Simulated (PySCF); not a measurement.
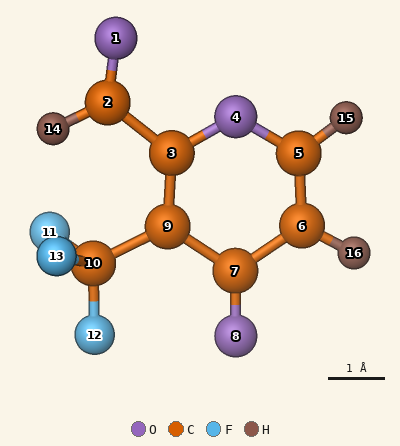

Figure 1. The structure as given in the input (ball-and-stick view, seen at a tilt; atoms are numbered from 1 in the order of the input). Bond lengths as drawn: C–C 1.34 to 1.51 Å, C–F 1.32 to 1.35 Å, C–H 1.08 to 1.10 Å and C–O 1.20 to 1.34 Å.

## NMR shielding calculation of C₇H₃F₃O₃

System: C₇H₃F₃O₃, SMILES O=Cc1occc(=O)c1C(F)(F)F.
Method: GIAO PBE0/pcSseg-1 NMR shielding, non-relativistic, gas phase (PySCF 2.14.0).

The geometry comes from this level: GFN2-xTB. Figures and captions count atoms from 1; the log counts them from 0 in places.

Log:
```
coarse grid: 15984 points
cycle   1  E = -792.2756602320  dE =  2.936e+00  |g| = 1.461e+00  |ddm| = 4.197e+00
cycle   2  E = -788.7195232880  dE =  3.556e+00  |g| = 3.787e+00  |ddm| = 5.651e+00
cycle   3  E = -792.4004449779  dE = -3.681e+00  |g| = 1.098e+00  |ddm| = 4.955e+00
cycle   4  E = -792.6709216602  dE = -2.705e-01  |g| = 1.986e-01  |ddm| = 1.112e+00
cycle   5  E = -792.6697296079  dE =  1.192e-03  |g| = 2.272e-01  |ddm| = 3.753e-01
cycle   6  E = -792.6811007413  dE = -1.137e-02  |g| = 3.248e-02  |ddm| = 2.255e-01
cycle   7  E = -792.6813103579  dE = -2.096e-04  |g| = 1.512e-02  |ddm| = 3.943e-02
cycle   8  E = -792.6813499092  dE = -3.955e-05  |g| = 4.735e-03  |ddm| = 1.733e-02
cycle   9  E = -792.6813541356  dE = -4.226e-06  |g| = 1.808e-03  |ddm| = 6.330e-03
final grid: 163008 points
cycle  10  E = -792.8090639432  dE = -3.716e-05  |g| = 1.678e-02  |ddm| = 4.730e-02
cycle  11  E = -792.8089081910  dE =  1.558e-04  |g| = 3.349e-02  |ddm| = 4.900e-02
cycle  12  E = -792.8091134862  dE = -2.053e-04  |g| = 2.790e-03  |ddm| = 3.719e-02
cycle  13  E = -792.8091148651  dE = -1.379e-06  |g| = 4.925e-04  |ddm| = 2.762e-03
cycle  14  E = -792.8091148906  dE = -2.548e-08  |g| = 2.779e-04  |ddm| = 6.187e-04
cycle  15  E = -792.8091149069  dE = -1.630e-08  |g| = 9.319e-05  |ddm| = 3.233e-04
cycle  16  E = -792.8091149090  dE = -2.116e-09  |g| = 2.705e-05  |ddm| = 1.203e-04
cycle  17  E = -792.8091149092  dE = -1.348e-10  |g| = 1.222e-05  |ddm| = 3.754e-05
```

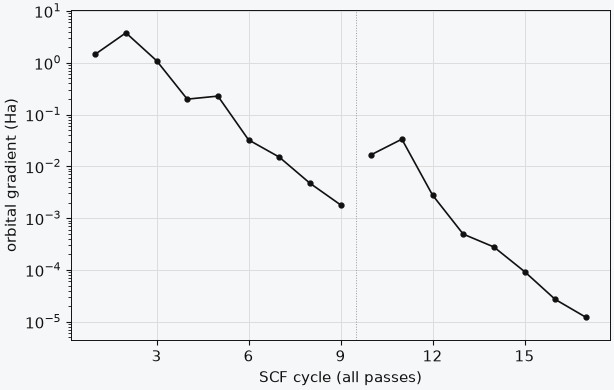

Figure 2. Convergence of the self-consistent field: orbital gradient against the SCF cycle. The dotted line marks the change from a coarse to the final integration grid. The first 9 cycles use a coarse grid, the final grid takes over at cycle 10, and the field converges after 17 cycles in all.

```
converged SCF energy = -792.8091149092

GIAO shielding tensors (ppm)
atom      isotropic    diamagn.    paramagn.     s11        s22        s33       span
  0 O     -408.180     393.338    -801.518  -1169.935   -468.998    414.395   1584.330
  1 C       -3.191     245.880    -249.071    -98.512     -1.755     90.696    189.208
  2 C       24.917     253.154    -228.237    -74.249     39.829    109.171    183.420
  3 O      113.458     396.145    -282.687    -42.691     22.573    360.492    403.182
  4 C       27.352     250.119    -222.767    -78.962     52.196    108.822    187.784
  5 C       56.198     261.572    -205.374    -38.709     62.058    145.245    183.954
  6 C       13.495     238.800    -225.305    -80.132     10.396    110.222    190.354
  7 O     -238.895     396.792    -635.687   -813.590   -296.750    393.656   1207.246
  8 C       55.756     272.660    -216.904    -20.863     43.685    144.446    165.310
  9 C       54.936     237.852    -182.916     46.371     55.945     62.492     16.121
 10 F      217.430     474.790    -257.360    130.709    198.952    322.629    191.919
 11 F      255.756     470.102    -214.346    185.651    268.919    312.698    127.047
 12 F      217.871     474.810    -256.939    131.350    199.290    322.972    191.622
 13 H       21.312      27.728      -6.416     18.238     20.185     25.514      7.276
 14 H       23.817      28.384      -4.567     20.282     24.724     26.445      6.163
 15 H       25.023      30.096      -5.073     23.788     23.914     27.368      3.580
```

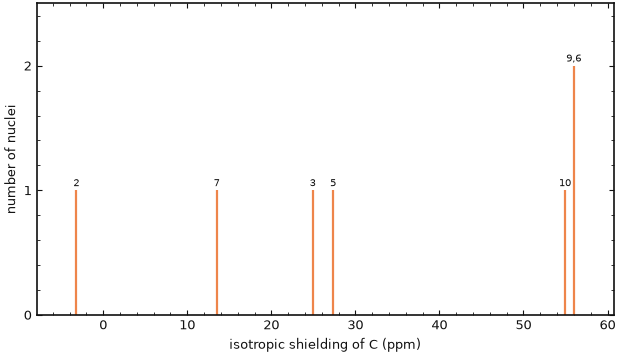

Figure 3. Isotropic shieldings of the carbon nuclei in this fixed geometry, labelled by atom number; shielding grows to the right, so chemical shift grows to the left. The least shielded is C2 (−3.2 ppm), the most shielded C6 (56.2 ppm).

This output came from the following input.

Input:
```
{"job": {"xc": "PBE0", "basis": "pcSseg-1", "kind": "nmr", "pop": false}, "charge": 0, "multiplicity": 1}
O     -0.749802     3.102120     0.617856
C     -1.073036     1.977355     0.374425
C     -0.061201     0.881129     0.187757
O      1.183747     1.338880     0.346749
C      2.212626     0.494586     0.212867
C      2.076127    -0.806200    -0.075906
C      0.758089    -1.414158    -0.270230
O      0.588986    -2.581519    -0.530838
C     -0.335506    -0.419655    -0.106732
C     -1.770570    -0.858050    -0.271111
F     -2.384745    -0.161076    -1.252210
F     -1.937894    -2.135518    -0.557011
F     -2.485896    -0.618556     0.849806
H     -2.122759     1.670995     0.272288
H      3.161319     0.990098     0.365928
H      2.932918    -1.451487    -0.175048
```

The first line tells a small driver script what to run in PySCF; the rest is the geometry in Å.

Command:
```bash
OMP_NUM_THREADS=1 python <driver script> task.json out
```

Summary:

- outcome: converged
- total energy: −792.809115 hartree
- HOMO: −7.92 eV
- LUMO: −3.25 eV
- dipole moment: 3.18 D
- isotropic shielding, O: −408.2 to 113.5 ppm
- isotropic shielding, C: −3.2 to 56.2 ppm
- isotropic shielding, F: 217.4 to 255.8 ppm
- isotropic shielding, H: 21.3 to 25.0 ppm
- hardware: 1 CPU thread, shared host
- wall time: 43 s
- peak memory: 1.2 GiB

Hardware used: one thread of Intel Xeon Platinum 8581C. The machine was shared with other jobs.
